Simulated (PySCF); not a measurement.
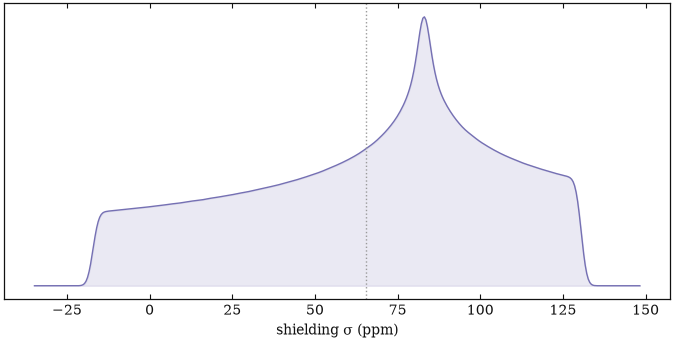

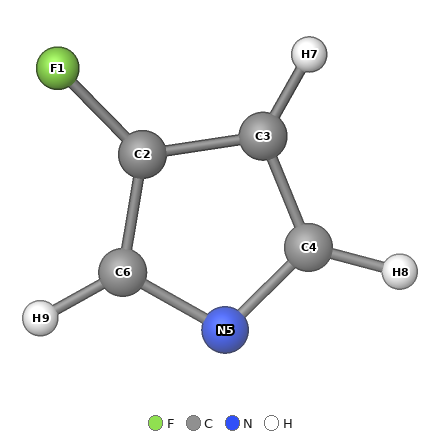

Static powder pattern (¹³C) from GIAO shielding tensors of C₄H₃FN⁻, SMILES Fc1cc[n-]c1, PBE0/pcSseg-1 in PySCF, at a GFN2-xTB geometry (no frequency check); absolute shielding, one fixed geometry of the isolated molecule without any motion, no dipolar terms. The dotted line is the isotropic value; skew is 3(σiso − σ22)/span.

### The pattern belongs to C4. Give the principal values, span and skew.

C4: σ11, σ22, σ33 = −17, 83, 131 ppm, isotropic 65, span 148 ppm, skew −0.36.

Note: the tight-binding geometry is rougher than a DFT one and adds to the error; an anion in a basis that has no diffuse functions.

Cost: the PBE0/pcSseg-1 NMR shielding run behind this (9 atoms in its input) took 7.1 s on one thread of Arm Neoverse V2, with a peak memory of 0.53 GiB. The host was shared with other jobs, which can slow a run.
